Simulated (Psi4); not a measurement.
# C2H4P+ (SMILES C1=C[PH2+]1): PBE/def2-QZVPP (density fitting, sweep point 6)

What is the energy change on altering one bond length of C2H4P+ at PBE/def2-QZVPP (density fitting, sweep point 6)? 

The calculation is run with Psi4 1.11.

**1. Starting point**

The species is C2H4P+ (7 atoms), meant as a singlet with charge +1. SMILES: `C1=C[PH2+]1`. Geometry: relaxed at GFN2-xTB.

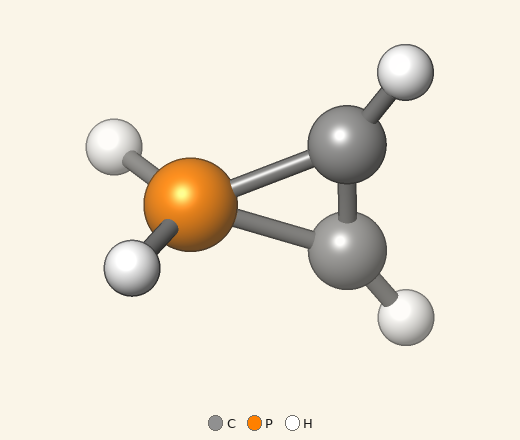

Viewed from a chosen angle; carbon grey, phosphorus orange, hydrogen white.

**2. The energy at PBE/def2-QZVPP (density fitting, sweep point 6)**

calc.inp

```
memory 1600 MB

molecule {
  1 1
  C     -0.778470    -0.566580    -0.234630
  C     -0.248980     0.502140    -0.818500
  P      0.641320     0.041450     0.655330
  H     -1.561160    -1.297370    -0.289630
  H     -0.328630     1.179530    -1.645860
  H      0.433780     0.766330     1.810910
  H      1.842140    -0.625510     0.522380
  symmetry c1
}

set {
  reference rks
  puream true
  scf_type df
  dft_radial_points 99
  dft_spherical_points 590
}

energy('pbe/def2-QZVPP')
print_variables()
```

Launch:

```bash
$ psi4 -i calc.inp -o calc.out -n 1
```

calc.out:

```text
[...]
  Running in c1 symmetry.
[...]
  Nuclear repulsion =   99.413318340834124
[...]
  Multiplicity = 1
[...]
  Nalpha       = 15
  Nbeta        = 15
[...]
    Number of basis functions: 304
[...]
   @DF-RKS iter   1:  -419.03207613157275    4.27829e-01   2.88419e-03 ADIIS/DIIS
[...]
   @DF-RKS iter   9:  -419.39917120920575   -6.90264e-07   2.08199e-07 DIIS
[...]
    Orbital Energies [Eh]
    ---------------------
    Doubly Occupied:
       1A    -76.588225     2A    -10.167564     3A    -10.166828
       4A     -6.596446     5A     -4.812577     6A     -4.810927
       7A     -4.810412     8A     -1.025209     9A     -0.806194
      10A     -0.746690    11A     -0.691911    12A     -0.645599
      13A     -0.573800    14A     -0.518790    15A     -0.514607
[...]
  @DF-RKS Final Energy:  -419.39917120920575
   => Energetics <=
    Nuclear Repulsion Energy =             99.4133183408341239
    One-Electron Energy =                -765.7826704260390898
    Two-Electron Energy =                 281.9931767464400991
    DFT Exchange-Correlation Energy =     -35.0229958704409299
    Empirical Dispersion Energy =           0.0000000000000000
    VV10 Nonlocal Energy =                  0.0000000000000000
    Total Energy =                       -419.3991712092057469
[...]
 Multipole Moments:
 ------------------------------------------------------------------------------------
     Multipole            Electronic (a.u.)      Nuclear  (a.u.)        Total (a.u.)
 ------------------------------------------------------------------------------------
 L = 1.  Multiply by 2.5417464519 to convert [e a0] to [Debye]
 Dipole X            :          0.7620237           -0.6080926            0.1539311
 Dipole Y            :          0.0519081           -0.0421915            0.0097166
 Dipole Z            :          0.7747285           -0.6166390            0.1580896
 Magnitude           :                                                    0.2208653
[...]
```

Run time: 37 s. Hardware: 1 thread of AMD EPYC 9R14 (Zen 4), shared host; peak memory 1.4 GiB.

**3. The distorted shape, same level**

job.dat

```
memory 1.6 GB

molecule geom {
  1 1
  C     -1.739168    -0.032989    -0.128265
  C     -1.209678     1.035731    -0.712135
  P     -0.319378     0.575041     0.761695
  H     -2.521858    -0.763779    -0.183265
  H     -1.289328     1.713121    -1.539495
  H     -0.526918     1.299921     1.917275
  H      1.842140    -0.625510     0.522380
  units angstrom
  symmetry c1
}

set puream true
set scf_type df
set dft_radial_points 99
set dft_spherical_points 590

E, wfn = energy("pbe/def2-QZVPP", return_wfn=True)
print_variables()
```

Launch:

```bash
$ psi4 -n 1 job.dat job.out
```

job.out:

```text
[...]
  Running in c1 symmetry.
[...]
  Nuclear repulsion =   96.127209447005512
[...]
  Multiplicity = 1
[...]
  Nalpha       = 15
  Nbeta        = 15
[...]
    Number of basis functions: 304
[...]
   @DF-RKS iter   1:  -418.75463235961803    5.24283e-01   3.17179e-03 ADIIS/DIIS
[...]
   @DF-RKS iter  11:  -419.28739374485855   -3.35793e-07   5.24650e-07 DIIS
[...]
    Orbital Energies [Eh]
    ---------------------
    Doubly Occupied:
       1A    -76.587282     2A    -10.166754     3A    -10.166011
       4A     -6.591177     5A     -4.807882     6A     -4.806164
       7A     -4.805246     8A     -1.019137     9A     -0.775517
      10A     -0.743440    11A     -0.683819    12A     -0.590507
      13A     -0.547414    14A     -0.508414    15A     -0.474858
[...]
  @DF-RKS Final Energy:  -419.28739374485855
   => Energetics <=
    Nuclear Repulsion Energy =             96.1272094470055123
    One-Electron Energy =                -759.4942493329491526
    Two-Electron Energy =                 278.9514919999973586
    DFT Exchange-Correlation Energy =     -34.8718458589122449
    Empirical Dispersion Energy =           0.0000000000000000
    VV10 Nonlocal Energy =                  0.0000000000000000
    Total Energy =                       -419.2873937448585480
[...]
 Multipole Moments:
 ------------------------------------------------------------------------------------
     Multipole            Electronic (a.u.)      Nuclear  (a.u.)        Total (a.u.)
 ------------------------------------------------------------------------------------
 L = 1.  Multiply by 2.5417464519 to convert [e a0] to [Debye]
 Dipole X            :          0.1600669            0.2460981            0.4061650
 Dipole Y            :          0.3532184           -0.5166262           -0.1634078
 Dipole Z            :          0.7809040           -0.7112119            0.0696922
 Magnitude           :                                                    0.4433161
[...]
```

It took 40 s on 1 thread of AMD EPYC 9R14 (Zen 4), shared host; peak memory 1.3 GiB.

**4. Results**

Level: PBE/def2-QZVPP (density fitting, sweep point 6).

| quantity | value |
| --- | --- |
| first shape: total energy | -419.39917 Eh |
| first shape: HOMO energy | -14.00 eV |
| first shape: LUMO energy | -7.90 eV |
| first shape: HOMO–LUMO gap | 6.10 eV |
| distorted shape: total energy | -419.28739 Eh |
| distorted shape: HOMO energy | -12.92 eV |
| distorted shape: LUMO energy | -10.42 eV |
| distorted shape: HOMO–LUMO gap | 2.50 eV |
| energy change with the P3–H7 bond stretched from 1.380 to 2.484 Å | 3.042 eV |

What this shows: With the P3–H7 bond stretched from 1.380 to 2.484 Å the energy rises by 3.04 eV (70 kcal/mol). The first shape isn't relaxed at this level, so the change isn't measured from a minimum.
